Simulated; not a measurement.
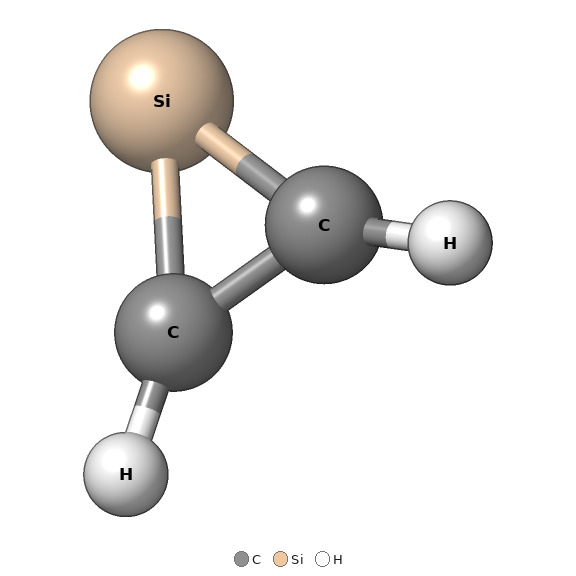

The computed structure is the end point of a PBE0-D4/def2-TZVP optimisation. No frequency run is at hand to confirm it as a minimum. Level of theory: RKS PBE0-D4/def2-TZVP.

Give the dipole moment at this level.

Answer. 1.15 D.

Timing: the PBE0-D4/def2-TZVP relaxation behind this (5 atoms in its input) took 9.5 s (wall time) on 2 threads of Arm Neoverse V2. The host was shared, and the program was a development build.
